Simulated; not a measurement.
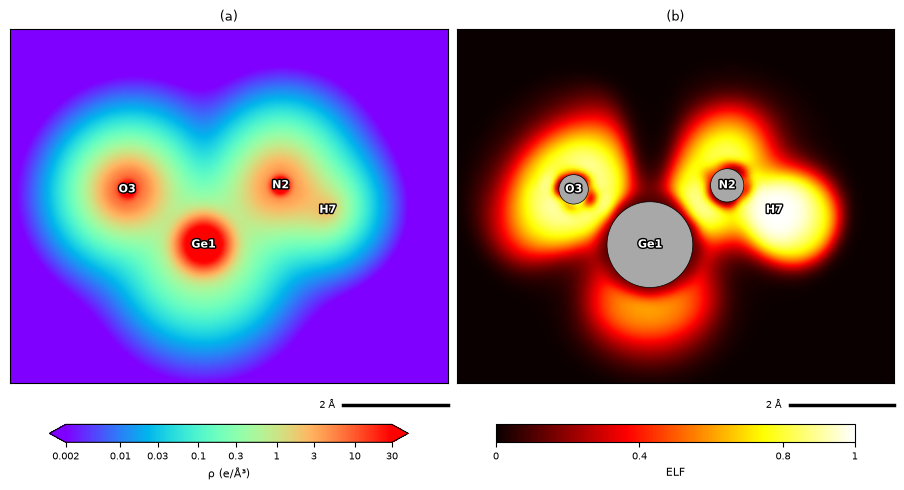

*GeH$_{4}$NO (doublet). (a) electron density; (b) electron localisation function on the plane of atoms N2, Ge1 and O3. Grey discs cover the atomic cores in the ELF map.*

Geometry: B3LYP-D3(BJ)/def2-SVP.

These are results of isolated molecule in a Gaussian basis; Kohn-Sham density functional theory, functional PBE0, not measurements.

```json
{"atom": "Ge", "x (Å)": "-0.5105", "y (Å)": "-0.9243", "z (Å)": "0.4942"}
{"atom": "N", "x (Å)": "-1.4829", "y (Å)": "0.5741", "z (Å)": "-0.0399"}
{"atom": "O", "x (Å)": "1.2188", "y (Å)": "-0.5773", "z (Å)": "0.1160"}
{"atom": "H", "x (Å)": "1.6534", "y (Å)": "-0.0541", "z (Å)": "0.8022"}
{"atom": "H", "x (Å)": "-0.9054", "y (Å)": "-2.0438", "z (Å)": "-0.5257"}
{"atom": "H", "x (Å)": "-1.1955", "y (Å)": "1.4630", "z (Å)": "0.3698"}
{"atom": "H", "x (Å)": "-2.4952", "y (Å)": "0.4856", "z (Å)": "0.0559"}
```

> What does the map show?

- The plane passes through Ge, N, O and H nuclei.
- Ge–O (1.80 Å): the density is about 0.94 e/Å³ at the midpoint; the ELF peaks at about 0.85 in the valence shell of O, 0.6 Å from its nucleus, and is about 0.35 at the midpoint.
- Ge–N (1.86 Å): ρ at the midpoint is about 0.91 e/Å³; the ELF peaks at about 0.90 in the valence shell of N, 0.7 Å from its nucleus, and is about 0.50 at the midpoint.
- N–H (1.02 Å): the density is about 2.8 e/Å³ at the midpoint; the ELF climbs to about 1 towards the hydrogen, as it does in any bond to H; an ordinary covalent bond to hydrogen.
- The ELF also peaks beside O3, away from the bonds: non-bonding electrons, paired or unpaired.

Timing: the run behind this (7 atoms in its input) needed 6 s on one thread of Intel Xeon 6975P-C (Granite Rapids). Command: `dft run input.yaml --threads 1 --pin off --max-ram 2610MiB --events-out events.jsonl --progress --plain --runs-dir runs`. The host was shared with other jobs. The program was a development build.
